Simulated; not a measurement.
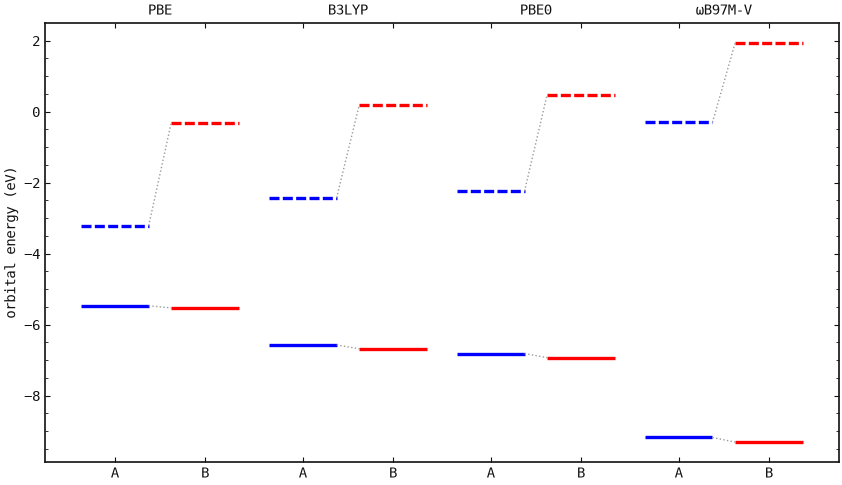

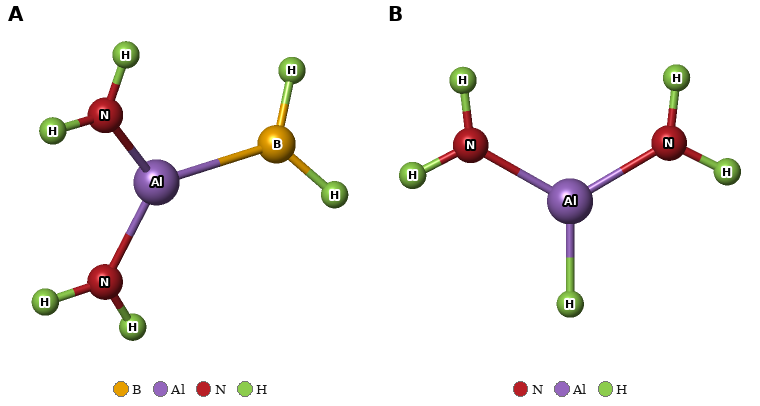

One change: A, AlBN₂H₆ (SMILES [BH2][Al]([NH2])[NH2]), becomes B, AlN₂H₅ (SMILES [NH2][AlH][NH2]). BH₂ on Al is replaced by H. HOMO (solid) and LUMO (dashed) computed in def2-TZVPP at PBE0-D4/def2-TZVP geometries, both minima by their frequencies, gas phase. Empty levels above zero depend strongly on the basis.

Q: What does the change do to HOMO and LUMO?

A: PBE: the HOMO falls by 0.06 eV, the LUMO rises by 2.90 eV, and the separation goes from 2.25 to 5.22 eV. B3LYP: the HOMO falls by 0.11 eV, the LUMO rises by 2.60 eV, and the separation goes from 4.14 to 6.85 eV. PBE0: the HOMO falls by 0.12 eV, the LUMO rises by 2.72 eV, and the separation goes from 4.57 to 7.41 eV. ωB97M-V: the HOMO falls by 0.13 eV, the LUMO rises by 2.23 eV, and the separation goes from 8.87 to 11.24 eV.

Q: Do the functionals agree on the effect?

A: They agree on the direction for both levels; the HOMO shift lies between −0.13 and −0.06 eV and the LUMO shift between 2.23 and 2.90 eV, while the separations themselves differ by up to 6.6 eV between functionals.
